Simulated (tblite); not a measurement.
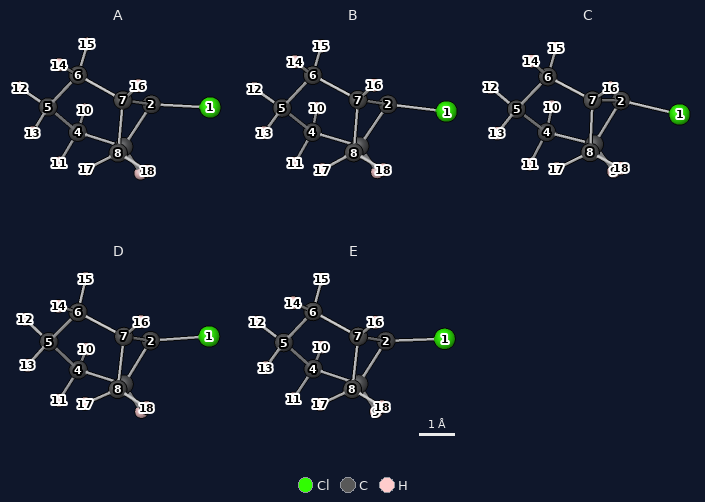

5 geometries from one relaxation of C$_{7}$H$_{10}$Cl (multiplicity 2), in shuffled order. A ball-and-stick model, seen from a free direction.

Level of theory: GFN2-xTB geometry optimisation, gas phase (tblite 0.8.0). 

Question: Put them in the order of the run, from the start to the converged end.

Answer: C, B, A, E, D. They are steps 0, 6, 14, 21, 48, at +0.605 eV, +0.152 eV, +0.061 eV, +0.021 eV relative to the last. The atom that moves furthest after the best rigid fit is the Cl atom (0.61 Å). By element the largest moves are Cl 0.61 Å, H 0.38 Å, C 0.17 Å. Among the contacts that change: C–Cl 1.788 → 1.700 Å, C–H 1.123 → 1.092 Å, C–C 1.506 → 1.534 Å, C–C 1.530 → 1.510 Å. Bond angles that change, for instance: Cl–C–C 109.0° → 123.7°, Cl–C–C 110.1° → 123.5°, C–C–C 106.1° → 113.0°. Over 48 geometry steps the energy falls by 0.605 eV.

Cost: the GFN2-xTB geometry optimisation behind this (18 atoms in its input) took 0.36 s of wall time on one thread of Arm Neoverse V1, with a peak memory of 0.18 GiB. The host was shared with other jobs, which can slow a run.
